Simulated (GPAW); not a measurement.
# The band structure of SrCl₂

A single layer of SrCl₂ with a hexagonal cell, 2.8 Å from its lowest to its highest nuclei, a = 4.305 Å in the plane. The bands below were computed with LDA in GPAW (a plane-wave cutoff of 450 eV). Dots are the computed points. Zero is the top of the valence band.

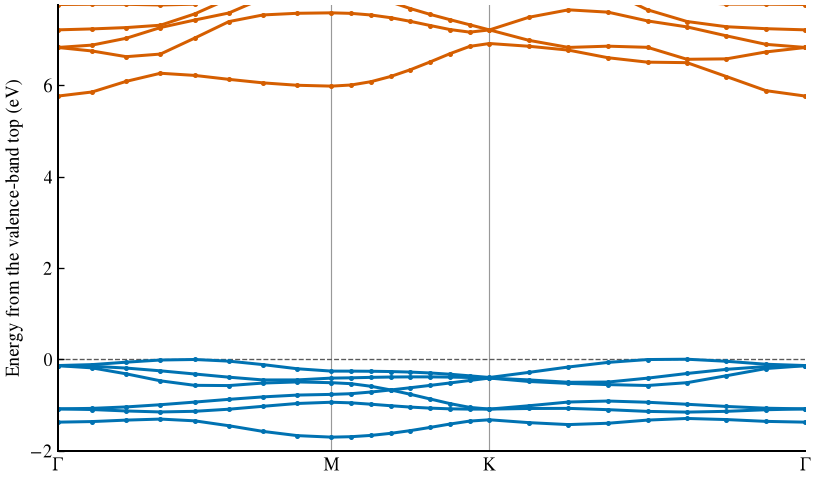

Along this path the valence-band top lies between Γ and K (about 38 % of the way from Γ) and the conduction-band bottom at Γ. That makes an indirect gap of 5.76 eV. Vertical transitions start at 5.90 eV, at Γ. Another maximum, between M and Γ (about 50 % of the way from M), lies only 6 meV lower. The uppermost set of filled bands, six in number, spans 1.7 eV on these lines. LDA as a rule gives too small a gap, so the measured one is probably larger.

| point | highest filled (eV) | lowest empty (eV) | difference (eV) |
| --- | --- | --- | --- |
| Γ | −0.14 | 5.76 | 5.90 |
| M | −0.26 | 5.98 | 6.24 |
| K | −0.40 | 6.92 | 7.32 |

Measured cost of this study's runs, whether or not they are used above (GPAW, LDA, SrCl2, 3 atoms, cutoff 450 eV), all on 8 MPI ranks of Intel Xeon Platinum 8375C at 2.90GHz (Ice Lake), shared host:

| run | k-mesh | wall time |
| --- | --- | --- |
| SCF | 9×9×1 | 18 s |
| bands | – | 18 s |

Each time is that of one step. Some steps read the files of earlier runs, which need not all be listed here.
